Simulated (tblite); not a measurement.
**Geometry relaxation of C3H10PSi2 (part 1 of 2)**

C3H10PSi2, multiplicity 2, computed with GFN2-xTB geometry optimisation, gas phase (tblite 0.8.0).

It belongs to a series of runs on one base structure; here: H removed from Si.

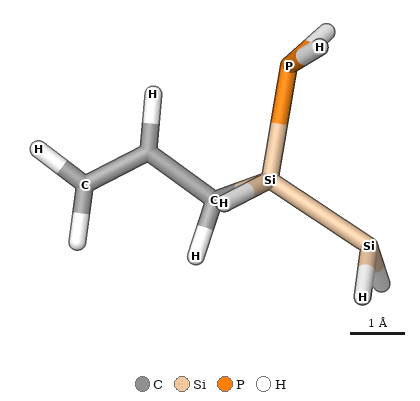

Figure 1. The structure as given in the input (stick view, seen at a tilt). Bond lengths as drawn: C–C 1.33 to 1.52 Å, C–H 1.08 to 1.11 Å, C–Si 1.86 Å, H–P 1.43 to 1.46 Å, H–Si 1.48 to 1.50 Å, P–Si 2.18 Å and Si–Si 2.23 Å.

Results in brief:

- outcome: converged
- total energy: −473.3263 eV
- hardware: 1 CPU thread, shared host
- wall time: 0.89 s
- peak memory: 0.18 GiB

Input:
```
{"job": {"kind": "relax", "xc": "GFN2-xTB", "basis": "xTB"}, "charge": 0, "multiplicity": 2}
C     -2.722000    -0.793000     0.136100
C     -1.743500    -0.115300    -0.451000
C     -0.378400    -0.790200    -0.509100
Si     0.833700     0.298400     0.398100
Si     2.886200    -0.566900     0.363400
P      0.748300     2.369100    -0.264400
H     -2.620700    -1.780100     0.553300
H     -3.685600    -0.284600     0.180000
H     -1.889100     0.876000    -0.850000
H     -0.449200    -1.738300     0.061900
H     -0.103400    -0.932400    -1.568900
H      0.370000     0.278400     1.819500
H      3.218100    -0.967200     1.752100
H      2.991900    -1.707800    -0.588200
H      1.487600     3.286800     0.599800
H      1.048400     2.576200    -1.643900
```

The first line tells a small driver script what to run in tblite; the rest is the geometry in Å.

Command:
```bash
OMP_NUM_THREADS=1 python <driver script> task.json out
```

Output:
```
step      E/eV     max force
  0    -472.05199    2.468
  1    -472.30901    2.015
  2    -472.63312    1.777
  3    -472.84853    1.688
  4    -472.99736    0.964
  5    -473.06435    0.603
  6    -473.10102    0.345
  7    -473.11552    0.321
  8    -473.13488    0.298
  9    -473.14716    0.288
 10    -473.15920    0.282
 11    -473.16828    0.260
 12    -473.17608    0.222
 13    -473.18225    0.271
 14    -473.18848    0.257
 15    -473.19371    0.170
 16    -473.19750    0.150
 17    -473.20035    0.188
 18    -473.20310    0.193
 19    -473.20652    0.172
 20    -473.21037    0.176
 21    -473.21395    0.136
 22    -473.21704    0.147
 23    -473.21980    0.137
 24    -473.22213    0.139
 25    -473.22382    0.126
 26    -473.22508    0.099
 27    -473.22648    0.100
 28    -473.22828    0.114
 29    -473.23016    0.093
 30    -473.23173    0.118
 31    -473.23309    0.115
 32    -473.23435    0.089
 33    -473.23548    0.097
 34    -473.23646    0.073
 35    -473.23726    0.094
 36    -473.23799    0.078
 37    -473.23868    0.070
 38    -473.23924    0.053
 39    -473.23965    0.045
 40    -473.23996    0.041
 41    -473.24025    0.043
 42    -473.24059    0.047
 43    -473.24101    0.055
 44    -473.24147    0.054
 45    -473.24192    0.047
 46    -473.24238    0.057
 47    -473.24289    0.059
 48    -473.24353    0.065
 49    -473.24431    0.062
 50    -473.24513    0.067
 51    -473.24593    0.082
 52    -473.24679    0.082
 53    -473.24777    0.077
 54    -473.24887    0.086
 55    -473.24993    0.070
 56    -473.25088    0.067
 57    -473.25187    0.083
 58    -473.25324    0.103
 59    -473.25527    0.150
 60    -473.24969    0.403
 61    -473.25851    0.110
 62    -473.26057    0.114
 63    -473.26440    0.345
 64    -473.26798    0.133
 65    -473.27033    0.121
 66    -473.27055    0.440
 67    -473.27773    0.108
 68    -473.27991    0.102
 69    -473.28344    0.181
 70    -473.28520    0.124
 71    -473.28816    0.129
 72    -473.29163    0.164
 73    -473.29512    0.223
 74    -473.29792    0.176
 75    -473.30163    0.178
 76    -473.30444    0.163
 77    -473.30617    0.172
 78    -473.30762    0.105
 79    -473.30905    0.116
 80    -473.31061    0.108
 81    -473.31187    0.080
 82    -473.31336    0.060
 83    -473.31433    0.063
 84    -473.31507    0.067
 85    -473.31580    0.057
 86    -473.31646    0.063
 87    -473.31705    0.046
 88    -473.31754    0.047
 89    -473.31801    0.050
 90    -473.31840    0.041
 91    -473.31877    0.037
 92    -473.31912    0.037
 93    -473.31951    0.035
 94    -473.31987    0.038
 95    -473.32017    0.035
 96    -473.32039    0.060
 97    -473.32074    0.053
 98    -473.32114    0.046
 99    -473.32137    0.048
100    -473.32163    0.034
101    -473.32184    0.032
102    -473.32204    0.032
103    -473.32222    0.028
104    -473.32242    0.029
105    -473.32269    0.032
106    -473.32295    0.040
107    -473.32307    0.023
108    -473.32320    0.027
109    -473.32328    0.024
110    -473.32337    0.017
111    -473.32346    0.020
112    -473.32370    0.021
113    -473.32391    0.029
114    -473.32419    0.037
115    -473.32446    0.039
116    -473.32462    0.033
117    -473.32473    0.021
118    -473.32485    0.030
119    -473.32502    0.041
120    -473.32523    0.048
121    -473.32542    0.044
122    -473.32555    0.023
123    -473.32564    0.019
124    -473.32572    0.025
125    -473.32580    0.029
126    -473.32588    0.023
127    -473.32594    0.018
128    -473.32599    0.018
129    -473.32605    0.016
130    -473.32612    0.015
131    -473.32618    0.014
132    -473.32622    0.012
133    -473.32624    0.011
134    -473.32626    0.012
135    -473.32628    0.012
136    -473.32631    0.009
```

Trajectory as extended XYZ (Å, eV, eV/Å), 14 of the 137 frames kept, from step=0 to step=136:
```
16
Properties=species:S:1:pos:R:3:forces:R:3 step=0 energy=-472.05199
C    -2.7220   -0.7930    0.1361   -0.6290   1.2580  -0.3550
C    -1.7435   -0.1153   -0.4510    0.5890  -1.6680   0.4290
C    -0.3784   -0.7902   -0.5091   -1.2410   0.3840  -0.5660
Si    0.8337    0.2984    0.3981    0.5360   0.2520   1.0180
Si    2.8862   -0.5669    0.3634    0.9080  -0.8790   0.0480
P     0.7483    2.3691   -0.2644   -1.4650   1.9860   0.0410
H    -2.6207   -1.7801    0.5533   -0.0310   0.1330  -0.0550
H    -3.6856   -0.2846    0.1800    0.0630  -0.5430   0.2390
H    -1.8891    0.8760   -0.8500    0.1900  -0.0950  -0.0640
H    -0.4492   -1.7383    0.0619    0.1220   0.3520  -0.7910
H    -0.1034   -0.9324   -1.5689   -0.0130  -0.2360   0.5360
H     0.3700    0.2784    1.8195   -0.0530   0.3070  -0.3150
H     3.2181   -0.9672    1.7521    0.2190  -0.1140  -0.3440
H     2.9919   -1.7078   -0.5882    0.2050   0.1480   0.3350
H     1.4876    3.2868    0.5998   -0.0390  -1.1550  -1.3370
H     1.0484    2.5762   -1.6439    0.6390  -0.1300   1.1820
16
Properties=species:S:1:pos:R:3:forces:R:3 step=10 energy=-473.15920
C    -2.7746   -0.7581    0.1342   -0.0300  -0.0410   0.0680
C    -1.7498   -0.1571   -0.4429   -0.1070  -0.0580  -0.1120
C    -0.3963   -0.7525   -0.5137    0.1900   0.1230   0.0710
Si    0.8437    0.4047    0.4100    0.0780  -0.1620  -0.0120
Si    2.9202   -0.5943    0.3656   -0.0400   0.0220   0.0210
P     0.4472    2.5240   -0.2365   -0.1040  -0.0210  -0.0740
H    -2.6763   -1.7446    0.5616    0.0230   0.0310   0.0070
H    -3.7488   -0.3142    0.2120   -0.0860   0.1030  -0.0380
H    -1.8523    0.8331   -0.8820   -0.0250  -0.1260   0.0340
H    -0.3852   -1.7307   -0.0275    0.0020   0.0570  -0.0900
H    -0.0786   -0.8924   -1.5469   -0.0260   0.0570  -0.0520
H     0.3513    0.3879    1.7944   -0.0820   0.1280   0.1690
H     3.3302   -1.0450    1.7026    0.0870  -0.0090  -0.0890
H     3.0718   -1.7442   -0.5353    0.0390   0.0160   0.0260
H     1.5230    3.0848    0.4037    0.1120   0.0180   0.2580
H     1.1668    2.5077   -1.4109   -0.0310  -0.1390  -0.1890
16
Properties=species:S:1:pos:R:3:forces:R:3 step=21 energy=-473.21395
C    -2.7925   -0.7594    0.1388   -0.0370   0.0350   0.0620
C    -1.7683   -0.1707   -0.4525   -0.0180  -0.0980  -0.0620
C    -0.3954   -0.7280   -0.5154    0.0300   0.0070   0.0000
Si    0.8212    0.3812    0.4863    0.0570   0.0840   0.0200
Si    2.9139   -0.5974    0.3755   -0.1110   0.0280   0.0210
P     0.4531    2.4877   -0.2483    0.0180  -0.1200   0.0620
H    -2.7144   -1.7234    0.6134    0.0950  -0.0260   0.0070
H    -3.7616   -0.2988    0.1822   -0.1070   0.0490  -0.0270
H    -1.9033    0.7960   -0.9283    0.0590  -0.0350   0.0300
H    -0.3610   -1.7396   -0.1089   -0.0840   0.0170  -0.0180
H    -0.0618   -0.7823   -1.5538    0.0160   0.0480   0.0120
H     0.2917    0.5067    1.8644   -0.0120  -0.0790  -0.0460
H     3.4656   -1.0446    1.6588    0.0410   0.0370  -0.0240
H     3.1094   -1.7284   -0.5431   -0.0230   0.0450   0.0060
H     1.5246    3.0148    0.4456    0.0230   0.0320  -0.0440
H     1.1711    2.3952   -1.4260    0.0530  -0.0240   0.0000
16
Properties=species:S:1:pos:R:3:forces:R:3 step=31 energy=-473.23309
C    -2.8068   -0.7505    0.1480    0.0220   0.0260   0.0030
C    -1.7859   -0.1762   -0.4646    0.0100  -0.0040  -0.0330
C    -0.4096   -0.7236   -0.5137    0.0220   0.0280  -0.0010
Si    0.7886    0.3587    0.5380    0.0600   0.0660   0.0730
Si    2.8836   -0.5863    0.3991   -0.0020   0.0090  -0.0180
P     0.4808    2.4571   -0.2509    0.0440  -0.0470   0.0250
H    -2.6956   -1.6970    0.6547   -0.0310   0.0180  -0.0260
H    -3.7876   -0.3054    0.1641    0.0300  -0.0170   0.0250
H    -1.9058    0.7804   -0.9609   -0.0560   0.0030  -0.0020
H    -0.3912   -1.7557   -0.1647    0.0130   0.0150   0.0040
H    -0.0396   -0.7050   -1.5400   -0.0380  -0.0590  -0.0450
H     0.2276    0.4638    1.9019   -0.0220  -0.0250  -0.0240
H     3.5743   -0.9884    1.6277   -0.0130   0.0340  -0.0340
H     3.0889   -1.6800   -0.5602   -0.0170   0.0220   0.0360
H     1.5525    3.0152    0.4245   -0.0190  -0.0490  -0.0310
H     1.2182    2.3017   -1.4142   -0.0020  -0.0190   0.0470
16
Properties=species:S:1:pos:R:3:forces:R:3 step=42 energy=-473.24059
C    -2.8010   -0.7427    0.1509    0.0040   0.0090  -0.0100
C    -1.7889   -0.1695   -0.4773    0.0100  -0.0050  -0.0010
C    -0.4099   -0.7136   -0.5250    0.0080  -0.0090   0.0100
Si    0.7777    0.3524    0.5610   -0.0080  -0.0040  -0.0240
Si    2.8827   -0.5558    0.3912    0.0060  -0.0130   0.0120
P     0.4961    2.4425   -0.2383    0.0290   0.0190  -0.0230
H    -2.6869   -1.6885    0.6578   -0.0130   0.0270  -0.0070
H    -3.7816   -0.2987    0.1737    0.0030  -0.0170   0.0180
H    -1.9282    0.7820   -0.9793    0.0190  -0.0160   0.0060
H    -0.3929   -1.7424   -0.1655   -0.0140  -0.0090  -0.0280
H    -0.0436   -0.7095   -1.5537    0.0010   0.0000   0.0240
H     0.1755    0.4169    1.9081   -0.0120   0.0090  -0.0030
H     3.6129   -0.9294    1.6058   -0.0070   0.0350  -0.0300
H     3.0626   -1.6659   -0.5511    0.0050  -0.0140   0.0110
H     1.5791    2.9924    0.4214    0.0010  -0.0250   0.0110
H     1.2389    2.2385   -1.3911   -0.0320   0.0130   0.0320
16
Properties=species:S:1:pos:R:3:forces:R:3 step=52 energy=-473.24679
C    -2.7963   -0.7260    0.1565    0.0190   0.0040  -0.0200
C    -1.7851   -0.1677   -0.4874    0.0040  -0.0500  -0.0650
C    -0.4141   -0.7305   -0.5408    0.0140  -0.0200  -0.0040
Si    0.7527    0.3332    0.5669   -0.0250  -0.0290  -0.0370
Si    2.8642   -0.5366    0.3543    0.0300  -0.0150   0.0380
P     0.5175    2.4409   -0.1970   -0.0010   0.0120  -0.0180
H    -2.6831   -1.6727    0.6615    0.0010   0.0160   0.0100
H    -3.7746   -0.2791    0.1999    0.0160   0.0240  -0.0180
H    -1.9079    0.7807   -0.9987   -0.0330   0.0010   0.0320
H    -0.4129   -1.7637   -0.1947    0.0100   0.0030   0.0280
H    -0.0318   -0.7267   -1.5635   -0.0530   0.0440   0.0120
H     0.0993    0.3983    1.8889   -0.0010  -0.0130   0.0450
H     3.6569   -0.7732    1.5632    0.0230   0.0130  -0.0350
H     3.0445   -1.7072   -0.5095    0.0110  -0.0420   0.0200
H     1.6380    2.9164    0.4574    0.0010   0.0190  -0.0180
H     1.2251    2.2227   -1.3686   -0.0150   0.0330   0.0310
16
Properties=species:S:1:pos:R:3:forces:R:3 step=63 energy=-473.26440
C    -2.7998   -0.6964    0.1482    0.0680   0.1400   0.1090
C    -1.7859   -0.1871   -0.5290   -0.0060  -0.0330  -0.0910
C    -0.4266   -0.7687   -0.6007    0.0070   0.0140  -0.0150
Si    0.7032    0.2767    0.5643   -0.0440  -0.0220  -0.0580
Si    2.8047   -0.5774    0.3081    0.3310  -0.0510   0.0830
P     0.5578    2.4513   -0.0489   -0.0150  -0.0840   0.0500
H    -2.7048   -1.6215    0.6937   -0.0620  -0.0070  -0.0310
H    -3.7367   -0.1713    0.2155   -0.0810  -0.1300  -0.0070
H    -1.9058    0.7559   -1.0487    0.0100   0.0320  -0.0260
H    -0.4240   -1.8056   -0.2633   -0.0340   0.0440   0.0030
H    -0.0578   -0.7520   -1.6273    0.0290   0.0450   0.0490
H    -0.0357    0.2808    1.8506    0.0310   0.0090   0.0350
H     3.8569   -0.3083    1.3155   -0.1910  -0.0810  -0.2190
H     3.0345   -1.9314   -0.2240   -0.0190   0.0900   0.1320
H     1.7719    2.7758    0.5271   -0.0220   0.0510   0.0050
H     1.1405    2.2882   -1.2924   -0.0010  -0.0180  -0.0200
```

Hardware used: one thread of Arm Neoverse V2. The machine was shared with other jobs.
